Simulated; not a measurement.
## Run report: TaH2Cl2O2F, molecular dynamics (part 1 of 3)

- system: TaH2Cl2O2F
- method: RHF/def2-SVP

It belongs to a series of runs on one base structure; here: dynamics from the start. Figures and captions count atoms from 1; the log counts them from 0 in places.

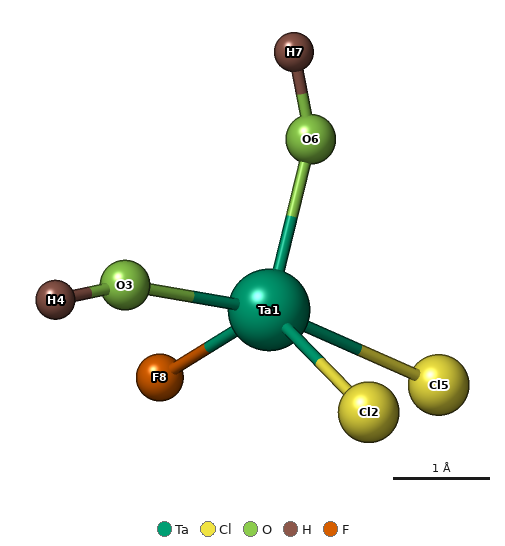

**Figure 1.** The input geometry (ball-and-stick view, seen at a tilt; atoms are numbered from 1 in the order of the input). Sticks mark near contacts. Bond lengths as drawn: Cl–Ta 2.35 to 2.38 Å, F–Ta 1.87 Å, H–O 0.94 Å and O–Ta 1.85 to 1.87 Å.

Input
```yaml
crystal:
  periodic: [false, false, false]
  atoms:
    - { symbol: Ta, position_ang: [-0.078066, -0.052929, 0.008904] }
    - { symbol: Cl, position_ang: [2.261133, 0.162767, 0.123317] }
    - { symbol: O, position_ang: [-0.08317, -0.421844, 1.840474] }
    - { symbol: H, position_ang: [0.107774, -0.803816, 2.680163] }
    - { symbol: Cl, position_ang: [0.108191, -0.021986, -2.362248] }
    - { symbol: O, position_ang: [-0.997224, 1.543496, 0.112089] }
    - { symbol: H, position_ang: [-1.438282, 2.204257, 0.622591] }
    - { symbol: F, position_ang: [-1.125956, -1.585643, -0.23479] }
basis:
  gaussian: { orbitals: def2-SVP }
hamiltonian:
  xc: hf
md:
  timestep: 0.5
  n_steps: 166
  ensemble: nvt_langevin
  temperature: 50.0
  initial_velocities: maxwell_boltzmann
  seed: 878402
  friction: 0.01
```

Machine: 2 threads of Arm Neoverse V1, 24 GiB of memory available, shared host.

Launched with:
```bash
dft run input.yaml --threads 2 --pin off --max-ram 3072MiB --backend cpu --events-out ev --progress --plain --runs-dir out
```

Log
```
Engine: dft, aarch64-unknown-linux-gnu
Functional definition: HF
  exchange = exact_x
  correlation = 0
1219 factors; integrals over basis functions are off by at most 3.0e-4 eV
mean field evaluation 1: about -33340.3525 eV, gradient 6.1e1 eV
mean field evaluation 2: about -33340.5211 eV, gradient 6.2e1 eV
mean field evaluation 4: about -33347.7902 eV, gradient 3.5e0 eV
mean field evaluation 8: about -33347.8571 eV, gradient 3.0e-1 eV
mean field -33347.85763997 eV, -1225.5111642790 hartree, gradient 1.0e-5 eV, S^2 0.000000; 0 other end points of the search recorded, 0 dependent functions left out
the calculation of the forces begins
reference -33347.85763997 eV, -1225.5111642790 hartree; 37, 37 occupied and 83, 83 virtual orbitals, 1219 factors
md step     0: t =     0.00 fs  T =    43.8 K  F+E_penalty+E_count = -33347.85763997 eV  E_kin = 0.045241 eV  (45 SCF iters)
these checks for a lower state are left out or cut short: starts, cluster_reference, orbital_swaps, neighbouring_geometries, increment
1219 factors; integrals over basis functions are off by at most 3.0e-4 eV
mean field evaluation 16: about -33347.5482 eV, gradient 2.1e0 eV
mean field -33347.85724110 eV, -1225.5111496208 hartree, gradient 1.8e-5 eV, S^2 0.000000; 0 other end points of the search recorded, 0 dependent functions left out
the calculation of the forces begins
reference -33347.85724110 eV, -1225.5111496208 hartree; 37, 37 occupied and 83, 83 virtual orbitals, 1219 factors
md step     1: t =     0.50 fs  T =    40.8 K  F+E_penalty+E_count = -33347.85724110 eV  E_kin = 0.042183 eV  (40 SCF iters)
[... from here on the SCF iterations and repeated set-up lines of each step are left out, up to the last step ...]
md step     2: t =     1.00 fs  T =    41.2 K  F+E_penalty+E_count = -33347.85622795 eV  E_kin = 0.042553 eV  (41 SCF iters)
md step     3: t =     1.50 fs  T =    42.0 K  F+E_penalty+E_count = -33347.85495579 eV  E_kin = 0.043438 eV  (40 SCF iters)
md step     4: t =     2.00 fs  T =    42.2 K  F+E_penalty+E_count = -33347.85403516 eV  E_kin = 0.043588 eV  (41 SCF iters)
md step     5: t =     2.50 fs  T =    44.8 K  F+E_penalty+E_count = -33347.85383325 eV  E_kin = 0.046343 eV  (41 SCF iters)
md step     6: t =     3.00 fs  T =    44.6 K  F+E_penalty+E_count = -33347.85421541 eV  E_kin = 0.046088 eV  (40 SCF iters)
md step     7: t =     3.50 fs  T =    44.8 K  F+E_penalty+E_count = -33347.85466410 eV  E_kin = 0.046340 eV  (40 SCF iters)
md step     8: t =     4.00 fs  T =    43.5 K  F+E_penalty+E_count = -33347.85461472 eV  E_kin = 0.045009 eV  (40 SCF iters)
md step     9: t =     4.50 fs  T =    39.1 K  F+E_penalty+E_count = -33347.85378304 eV  E_kin = 0.040444 eV  (40 SCF iters)
md step    10: t =     5.00 fs  T =    35.1 K  F+E_penalty+E_count = -33347.85235533 eV  E_kin = 0.036325 eV  (40 SCF iters)
md step    11: t =     5.50 fs  T =    35.7 K  F+E_penalty+E_count = -33347.85099444 eV  E_kin = 0.036891 eV  (40 SCF iters)
md step    12: t =     6.00 fs  T =    36.6 K  F+E_penalty+E_count = -33347.85013233 eV  E_kin = 0.037891 eV  (40 SCF iters)
md step    13: t =     6.50 fs  T =    37.4 K  F+E_penalty+E_count = -33347.84979153 eV  E_kin = 0.038700 eV  (40 SCF iters)
md step    14: t =     7.00 fs  T =    38.3 K  F+E_penalty+E_count = -33347.84989687 eV  E_kin = 0.039639 eV  (41 SCF iters)
md step    15: t =     7.50 fs  T =    39.7 K  F+E_penalty+E_count = -33347.84991394 eV  E_kin = 0.041104 eV  (40 SCF iters)
md step    16: t =     8.00 fs  T =    40.4 K  F+E_penalty+E_count = -33347.84939699 eV  E_kin = 0.041823 eV  (29 SCF iters)
md step    17: t =     8.50 fs  T =    39.0 K  F+E_penalty+E_count = -33347.84826140 eV  E_kin = 0.040330 eV  (29 SCF iters)
md step    18: t =     9.00 fs  T =    38.5 K  F+E_penalty+E_count = -33347.84680170 eV  E_kin = 0.039854 eV  (30 SCF iters)
md step    19: t =     9.50 fs  T =    37.8 K  F+E_penalty+E_count = -33347.84537601 eV  E_kin = 0.039134 eV  (40 SCF iters)
md step    20: t =    10.00 fs  T =    38.6 K  F+E_penalty+E_count = -33347.84464655 eV  E_kin = 0.039951 eV  (41 SCF iters)
md step    21: t =    10.50 fs  T =    37.3 K  F+E_penalty+E_count = -33347.84485211 eV  E_kin = 0.038534 eV  (40 SCF iters)
md step    22: t =    11.00 fs  T =    36.9 K  F+E_penalty+E_count = -33347.84545345 eV  E_kin = 0.038131 eV  (40 SCF iters)
md step    23: t =    11.50 fs  T =    36.9 K  F+E_penalty+E_count = -33347.84589875 eV  E_kin = 0.038208 eV  (45 SCF iters)
md step    24: t =    12.00 fs  T =    35.6 K  F+E_penalty+E_count = -33347.84545458 eV  E_kin = 0.036768 eV  (40 SCF iters)
md step    25: t =    12.50 fs  T =    34.2 K  F+E_penalty+E_count = -33347.84421951 eV  E_kin = 0.035349 eV  (40 SCF iters)
md step    26: t =    13.00 fs  T =    36.7 K  F+E_penalty+E_count = -33347.84259030 eV  E_kin = 0.037939 eV  (41 SCF iters)
md step    27: t =    13.50 fs  T =    38.2 K  F+E_penalty+E_count = -33347.84116539 eV  E_kin = 0.039552 eV  (40 SCF iters)
md step    28: t =    14.00 fs  T =    38.1 K  F+E_penalty+E_count = -33347.84044872 eV  E_kin = 0.039434 eV  (40 SCF iters)
md step    29: t =    14.50 fs  T =    39.7 K  F+E_penalty+E_count = -33347.84048254 eV  E_kin = 0.041103 eV  (40 SCF iters)
md step    30: t =    15.00 fs  T =    41.1 K  F+E_penalty+E_count = -33347.84083128 eV  E_kin = 0.042459 eV  (40 SCF iters)
md step    31: t =    15.50 fs  T =    40.3 K  F+E_penalty+E_count = -33347.84061098 eV  E_kin = 0.041687 eV  (40 SCF iters)
md step    32: t =    16.00 fs  T =    40.5 K  F+E_penalty+E_count = -33347.83951921 eV  E_kin = 0.041870 eV  (40 SCF iters)
md step    33: t =    16.50 fs  T =    37.9 K  F+E_penalty+E_count = -33347.83754858 eV  E_kin = 0.039210 eV  (40 SCF iters)
md step    34: t =    17.00 fs  T =    35.8 K  F+E_penalty+E_count = -33347.83525162 eV  E_kin = 0.037042 eV  (40 SCF iters)
md step    35: t =    17.50 fs  T =    33.9 K  F+E_penalty+E_count = -33347.83338009 eV  E_kin = 0.035100 eV  (40 SCF iters)
md step    36: t =    18.00 fs  T =    34.0 K  F+E_penalty+E_count = -33347.83269963 eV  E_kin = 0.035189 eV  (40 SCF iters)
md step    37: t =    18.50 fs  T =    35.5 K  F+E_penalty+E_count = -33347.83342980 eV  E_kin = 0.036754 eV  (40 SCF iters)
md step    38: t =    19.00 fs  T =    38.0 K  F+E_penalty+E_count = -33347.83472720 eV  E_kin = 0.039253 eV  (41 SCF iters)
md step    39: t =    19.50 fs  T =    36.5 K  F+E_penalty+E_count = -33347.83539107 eV  E_kin = 0.037778 eV  (41 SCF iters)
md step    40: t =    20.00 fs  T =    33.9 K  F+E_penalty+E_count = -33347.83473727 eV  E_kin = 0.035080 eV  (40 SCF iters)
md step    41: t =    20.50 fs  T =    34.0 K  F+E_penalty+E_count = -33347.83295329 eV  E_kin = 0.035198 eV  (40 SCF iters)
md step    42: t =    21.00 fs  T =    31.3 K  F+E_penalty+E_count = -33347.83076242 eV  E_kin = 0.032363 eV  (30 SCF iters)
md step    43: t =    21.50 fs  T =    31.1 K  F+E_penalty+E_count = -33347.82919318 eV  E_kin = 0.032136 eV  (30 SCF iters)
md step    44: t =    22.00 fs  T =    32.2 K  F+E_penalty+E_count = -33347.82924525 eV  E_kin = 0.033269 eV  (29 SCF iters)
md step    45: t =    22.50 fs  T =    34.0 K  F+E_penalty+E_count = -33347.83087286 eV  E_kin = 0.035121 eV  (30 SCF iters)
md step    46: t =    23.00 fs  T =    33.8 K  F+E_penalty+E_count = -33347.83251085 eV  E_kin = 0.034910 eV  (29 SCF iters)
md step    47: t =    23.50 fs  T =    32.8 K  F+E_penalty+E_count = -33347.83274541 eV  E_kin = 0.033946 eV  (46 SCF iters)
md step    48: t =    24.00 fs  T =    30.5 K  F+E_penalty+E_count = -33347.83150000 eV  E_kin = 0.031536 eV  (29 SCF iters)
md step    49: t =    24.50 fs  T =    30.8 K  F+E_penalty+E_count = -33347.82978758 eV  E_kin = 0.031895 eV  (30 SCF iters)
md step    50: t =    25.00 fs  T =    31.8 K  F+E_penalty+E_count = -33347.82863617 eV  E_kin = 0.032847 eV  (30 SCF iters)
md step    51: t =    25.50 fs  T =    31.1 K  F+E_penalty+E_count = -33347.82851401 eV  E_kin = 0.032145 eV  (29 SCF iters)
md step    52: t =    26.00 fs  T =    31.4 K  F+E_penalty+E_count = -33347.82946465 eV  E_kin = 0.032470 eV  (30 SCF iters)
md step    53: t =    26.50 fs  T =    32.6 K  F+E_penalty+E_count = -33347.83097059 eV  E_kin = 0.033686 eV  (30 SCF iters)
md step    54: t =    27.00 fs  T =    34.1 K  F+E_penalty+E_count = -33347.83243872 eV  E_kin = 0.035281 eV  (31 SCF iters)
md step    55: t =    27.50 fs  T =    35.7 K  F+E_penalty+E_count = -33347.83317120 eV  E_kin = 0.036927 eV  (31 SCF iters)
md step    56: t =    28.00 fs  T =    34.9 K  F+E_penalty+E_count = -33347.83303718 eV  E_kin = 0.036104 eV  (31 SCF iters)
md step    57: t =    28.50 fs  T =    33.8 K  F+E_penalty+E_count = -33347.83226874 eV  E_kin = 0.034955 eV  (31 SCF iters)
md step    58: t =    29.00 fs  T =    35.7 K  F+E_penalty+E_count = -33347.83128706 eV  E_kin = 0.036881 eV  (30 SCF iters)
md step    59: t =    29.50 fs  T =    34.0 K  F+E_penalty+E_count = -33347.83097535 eV  E_kin = 0.035135 eV  (29 SCF iters)
md step    60: t =    30.00 fs  T =    33.0 K  F+E_penalty+E_count = -33347.83149556 eV  E_kin = 0.034154 eV  (40 SCF iters)
md step    61: t =    30.50 fs  T =    33.7 K  F+E_penalty+E_count = -33347.83249232 eV  E_kin = 0.034845 eV  (40 SCF iters)
md step    62: t =    31.00 fs  T =    35.9 K  F+E_penalty+E_count = -33347.83391754 eV  E_kin = 0.037086 eV  (40 SCF iters)
md step    63: t =    31.50 fs  T =    35.5 K  F+E_penalty+E_count = -33347.83518068 eV  E_kin = 0.036739 eV  (40 SCF iters)
md step    64: t =    32.00 fs  T =    42.4 K  F+E_penalty+E_count = -33347.83587004 eV  E_kin = 0.043821 eV  (40 SCF iters)
md step    65: t =    32.50 fs  T =    45.0 K  F+E_penalty+E_count = -33347.83585198 eV  E_kin = 0.046511 eV  (40 SCF iters)
md step    66: t =    33.00 fs  T =    45.3 K  F+E_penalty+E_count = -33347.83522619 eV  E_kin = 0.046803 eV  (40 SCF iters)
md step    67: t =    33.50 fs  T =    43.7 K  F+E_penalty+E_count = -33347.83428911 eV  E_kin = 0.045221 eV  (40 SCF iters)
md step    68: t =    34.00 fs  T =    44.9 K  F+E_penalty+E_count = -33347.83377907 eV  E_kin = 0.046409 eV  (40 SCF iters)
md step    69: t =    34.50 fs  T =    45.2 K  F+E_penalty+E_count = -33347.83409676 eV  E_kin = 0.046736 eV  (40 SCF iters)
md step    70: t =    35.00 fs  T =    43.7 K  F+E_penalty+E_count = -33347.83492680 eV  E_kin = 0.045143 eV  (40 SCF iters)
md step    71: t =    35.50 fs  T =    45.5 K  F+E_penalty+E_count = -33347.83558481 eV  E_kin = 0.047047 eV  (40 SCF iters)
md step    72: t =    36.00 fs  T =    45.9 K  F+E_penalty+E_count = -33347.83564953 eV  E_kin = 0.047466 eV  (40 SCF iters)
md step    73: t =    36.50 fs  T =    46.0 K  F+E_penalty+E_count = -33347.83511595 eV  E_kin = 0.047598 eV  (45 SCF iters)
md step    74: t =    37.00 fs  T =    46.8 K  F+E_penalty+E_count = -33347.83430026 eV  E_kin = 0.048377 eV  (41 SCF iters)
md step    75: t =    37.50 fs  T =    45.9 K  F+E_penalty+E_count = -33347.83337124 eV  E_kin = 0.047413 eV  (41 SCF iters)
md step    76: t =    38.00 fs  T =    44.5 K  F+E_penalty+E_count = -33347.83245537 eV  E_kin = 0.045969 eV  (40 SCF iters)
md step    77: t =    38.50 fs  T =    44.4 K  F+E_penalty+E_count = -33347.83180291 eV  E_kin = 0.045871 eV  (40 SCF iters)
md step    78: t =    39.00 fs  T =    43.7 K  F+E_penalty+E_count = -33347.83150981 eV  E_kin = 0.045185 eV  (40 SCF iters)
md step    79: t =    39.50 fs  T =    43.0 K  F+E_penalty+E_count = -33347.83130333 eV  E_kin = 0.044492 eV  (40 SCF iters)
md step    80: t =    40.00 fs  T =    40.9 K  F+E_penalty+E_count = -33347.83103822 eV  E_kin = 0.042327 eV  (40 SCF iters)
md step    81: t =    40.50 fs  T =    40.4 K  F+E_penalty+E_count = -33347.83058389 eV  E_kin = 0.041733 eV  (40 SCF iters)
md step    82: t =    41.00 fs  T =    39.8 K  F+E_penalty+E_count = -33347.82978416 eV  E_kin = 0.041118 eV  (40 SCF iters)
md step    83: t =    41.50 fs  T =    39.7 K  F+E_penalty+E_count = -33347.82877275 eV  E_kin = 0.041070 eV  (40 SCF iters)
md step    84: t =    42.00 fs  T =    38.7 K  F+E_penalty+E_count = -33347.82777398 eV  E_kin = 0.040003 eV  (40 SCF iters)
md step    85: t =    42.50 fs  T =    41.1 K  F+E_penalty+E_count = -33347.82699921 eV  E_kin = 0.042521 eV  (40 SCF iters)
md step    86: t =    43.00 fs  T =    38.6 K  F+E_penalty+E_count = -33347.82658203 eV  E_kin = 0.039913 eV  (40 SCF iters)
md step    87: t =    43.50 fs  T =    41.1 K  F+E_penalty+E_count = -33347.82644657 eV  E_kin = 0.042533 eV  (40 SCF iters)
md step    88: t =    44.00 fs  T =    38.9 K  F+E_penalty+E_count = -33347.82627401 eV  E_kin = 0.040232 eV  (29 SCF iters)
md step    89: t =    44.50 fs  T =    37.0 K  F+E_penalty+E_count = -33347.82576646 eV  E_kin = 0.038214 eV  (29 SCF iters)
md step    90: t =    45.00 fs  T =    33.9 K  F+E_penalty+E_count = -33347.82497185 eV  E_kin = 0.035035 eV  (28 SCF iters)
md step    91: t =    45.50 fs  T =    34.0 K  F+E_penalty+E_count = -33347.82423922 eV  E_kin = 0.035169 eV  (28 SCF iters)
md step    92: t =    46.00 fs  T =    34.6 K  F+E_penalty+E_count = -33347.82383381 eV  E_kin = 0.035782 eV  (29 SCF iters)
md step    93: t =    46.50 fs  T =    33.2 K  F+E_penalty+E_count = -33347.82388296 eV  E_kin = 0.034311 eV  (41 SCF iters)
md step    94: t =    47.00 fs  T =    33.0 K  F+E_penalty+E_count = -33347.82407765 eV  E_kin = 0.034170 eV  (41 SCF iters)
md step    95: t =    47.50 fs  T =    35.9 K  F+E_penalty+E_count = -33347.82402599 eV  E_kin = 0.037153 eV  (41 SCF iters)
md step    96: t =    48.00 fs  T =    34.0 K  F+E_penalty+E_count = -33347.82356642 eV  E_kin = 0.035198 eV  (41 SCF iters)
md step    97: t =    48.50 fs  T =    35.7 K  F+E_penalty+E_count = -33347.82275259 eV  E_kin = 0.036962 eV  (45 SCF iters)
md step    98: t =    49.00 fs  T =    34.9 K  F+E_penalty+E_count = -33347.82198866 eV  E_kin = 0.036040 eV  (41 SCF iters)
md step    99: t =    49.50 fs  T =    36.0 K  F+E_penalty+E_count = -33347.82169538 eV  E_kin = 0.037243 eV  (41 SCF iters)
md step   100: t =    50.00 fs  T =    38.2 K  F+E_penalty+E_count = -33347.82207387 eV  E_kin = 0.039546 eV  (40 SCF iters)
md step   101: t =    50.50 fs  T =    37.2 K  F+E_penalty+E_count = -33347.82282548 eV  E_kin = 0.038444 eV  (41 SCF iters)
md step   102: t =    51.00 fs  T =    36.2 K  F+E_penalty+E_count = -33347.82344298 eV  E_kin = 0.037425 eV  (40 SCF iters)
md step   103: t =    51.50 fs  T =    36.7 K  F+E_penalty+E_count = -33347.82358893 eV  E_kin = 0.037930 eV  (41 SCF iters)
md step   104: t =    52.00 fs  T =    36.7 K  F+E_penalty+E_count = -33347.82302123 eV  E_kin = 0.037940 eV  (40 SCF iters)
md step   105: t =    52.50 fs  T =    37.5 K  F+E_penalty+E_count = -33347.82178950 eV  E_kin = 0.038829 eV  (40 SCF iters)
md step   106: t =    53.00 fs  T =    36.7 K  F+E_penalty+E_count = -33347.82066632 eV  E_kin = 0.037986 eV  (40 SCF iters)
md step   107: t =    53.50 fs  T =    32.1 K  F+E_penalty+E_count = -33347.82046257 eV  E_kin = 0.033225 eV  (40 SCF iters)
md step   108: t =    54.00 fs  T =    31.2 K  F+E_penalty+E_count = -33347.82105868 eV  E_kin = 0.032302 eV  (40 SCF iters)
md step   109: t =    54.50 fs  T =    31.6 K  F+E_penalty+E_count = -33347.82187185 eV  E_kin = 0.032703 eV  (40 SCF iters)
md step   110: t =    55.00 fs  T =    32.8 K  F+E_penalty+E_count = -33347.82230523 eV  E_kin = 0.033952 eV  (40 SCF iters)
md step   111: t =    55.50 fs  T =    34.1 K  F+E_penalty+E_count = -33347.82187348 eV  E_kin = 0.035289 eV  (40 SCF iters)
md step   112: t =    56.00 fs  T =    32.1 K  F+E_penalty+E_count = -33347.82082385 eV  E_kin = 0.033222 eV  (40 SCF iters)
md step   113: t =    56.50 fs  T =    31.0 K  F+E_penalty+E_count = -33347.81977007 eV  E_kin = 0.032063 eV  (41 SCF iters)
md step   114: t =    57.00 fs  T =    32.2 K  F+E_penalty+E_count = -33347.81945064 eV  E_kin = 0.033247 eV  (40 SCF iters)
md step   115: t =    57.50 fs  T =    30.9 K  F+E_penalty+E_count = -33347.81988572 eV  E_kin = 0.031973 eV  (41 SCF iters)
md step   116: t =    58.00 fs  T =    32.7 K  F+E_penalty+E_count = -33347.82047724 eV  E_kin = 0.033845 eV  (40 SCF iters)
md step   117: t =    58.50 fs  T =    31.7 K  F+E_penalty+E_count = -33347.82079958 eV  E_kin = 0.032771 eV  (40 SCF iters)
md step   118: t =    59.00 fs  T =    32.3 K  F+E_penalty+E_count = -33347.82057591 eV  E_kin = 0.033430 eV  (40 SCF iters)
md step   119: t =    59.50 fs  T =    33.7 K  F+E_penalty+E_count = -33347.81973595 eV  E_kin = 0.034815 eV  (41 SCF iters)
md step   120: t =    60.00 fs  T =    33.2 K  F+E_penalty+E_count = -33347.81874252 eV  E_kin = 0.034348 eV  (45 SCF iters)
md step   121: t =    60.50 fs  T =    35.5 K  F+E_penalty+E_count = -33347.81839328 eV  E_kin = 0.036718 eV  (41 SCF iters)
md step   122: t =    61.00 fs  T =    36.5 K  F+E_penalty+E_count = -33347.81884628 eV  E_kin = 0.037753 eV  (40 SCF iters)
md step   123: t =    61.50 fs  T =    37.2 K  F+E_penalty+E_count = -33347.81963411 eV  E_kin = 0.038517 eV  (41 SCF iters)
md step   124: t =    62.00 fs  T =    40.9 K  F+E_penalty+E_count = -33347.82008935 eV  E_kin = 0.042277 eV  (41 SCF iters)
md step   125: t =    62.50 fs  T =    37.4 K  F+E_penalty+E_count = -33347.82001187 eV  E_kin = 0.038677 eV  (40 SCF iters)
md step   126: t =    63.00 fs  T =    39.5 K  F+E_penalty+E_count = -33347.81986898 eV  E_kin = 0.040882 eV  (30 SCF iters)
md step   127: t =    63.50 fs  T =    43.6 K  F+E_penalty+E_count = -33347.82000814 eV  E_kin = 0.045103 eV  (29 SCF iters)
md step   128: t =    64.00 fs  T =    43.8 K  F+E_penalty+E_count = -33347.82045767 eV  E_kin = 0.045294 eV  (29 SCF iters)
md step   129: t =    64.50 fs  T =    44.4 K  F+E_penalty+E_count = -33347.82098650 eV  E_kin = 0.045922 eV  (29 SCF iters)
md step   130: t =    65.00 fs  T =    43.5 K  F+E_penalty+E_count = -33347.82128831 eV  E_kin = 0.044946 eV  (30 SCF iters)
md step   131: t =    65.50 fs  T =    46.1 K  F+E_penalty+E_count = -33347.82140025 eV  E_kin = 0.047695 eV  (40 SCF iters)
md step   132: t =    66.00 fs  T =    44.8 K  F+E_penalty+E_count = -33347.82150663 eV  E_kin = 0.046332 eV  (40 SCF iters)
md step   133: t =    66.50 fs  T =    41.4 K  F+E_penalty+E_count = -33347.82156722 eV  E_kin = 0.042767 eV  (29 SCF iters)
md step   134: t =    67.00 fs  T =    41.3 K  F+E_penalty+E_count = -33347.82171069 eV  E_kin = 0.042756 eV  (28 SCF iters)
md step   135: t =    67.50 fs  T =    40.8 K  F+E_penalty+E_count = -33347.82223647 eV  E_kin = 0.042183 eV  (29 SCF iters)
md step   136: t =    68.00 fs  T =    41.5 K  F+E_penalty+E_count = -33347.82308709 eV  E_kin = 0.042864 eV  (29 SCF iters)
md step   137: t =    68.50 fs  T =    40.9 K  F+E_penalty+E_count = -33347.82404442 eV  E_kin = 0.042264 eV  (30 SCF iters)
md step   138: t =    69.00 fs  T =    45.7 K  F+E_penalty+E_count = -33347.82506988 eV  E_kin = 0.047268 eV  (29 SCF iters)
md step   139: t =    69.50 fs  T =    47.3 K  F+E_penalty+E_count = -33347.82593452 eV  E_kin = 0.048861 eV  (40 SCF iters)
md step   140: t =    70.00 fs  T =    47.3 K  F+E_penalty+E_count = -33347.82654196 eV  E_kin = 0.048918 eV  (40 SCF iters)
md step   141: t =    70.50 fs  T =    46.1 K  F+E_penalty+E_count = -33347.82693704 eV  E_kin = 0.047684 eV  (40 SCF iters)
md step   142: t =    71.00 fs  T =    49.2 K  F+E_penalty+E_count = -33347.82724177 eV  E_kin = 0.050895 eV  (41 SCF iters)
md step   143: t =    71.50 fs  T =    50.4 K  F+E_penalty+E_count = -33347.82756422 eV  E_kin = 0.052109 eV  (41 SCF iters)
md step   144: t =    72.00 fs  T =    51.9 K  F+E_penalty+E_count = -33347.82805961 eV  E_kin = 0.053682 eV  (41 SCF iters)
md step   145: t =    72.50 fs  T =    53.1 K  F+E_penalty+E_count = -33347.82854898 eV  E_kin = 0.054938 eV  (40 SCF iters)
md step   146: t =    73.00 fs  T =    50.4 K  F+E_penalty+E_count = -33347.82885360 eV  E_kin = 0.052088 eV  (45 SCF iters)
md step   147: t =    73.50 fs  T =    49.3 K  F+E_penalty+E_count = -33347.82901622 eV  E_kin = 0.050963 eV  (40 SCF iters)
md step   148: t =    74.00 fs  T =    51.0 K  F+E_penalty+E_count = -33347.82920758 eV  E_kin = 0.052775 eV  (40 SCF iters)
md step   149: t =    74.50 fs  T =    49.2 K  F+E_penalty+E_count = -33347.82942832 eV  E_kin = 0.050870 eV  (40 SCF iters)
md step   150: t =    75.00 fs  T =    50.6 K  F+E_penalty+E_count = -33347.82961873 eV  E_kin = 0.052338 eV  (41 SCF iters)
```

Timing: the run behind this (8 atoms in its input) took 5.9 min of wall time on 2 threads of Arm Neoverse V1. The machine was shared, and the program was a development build.
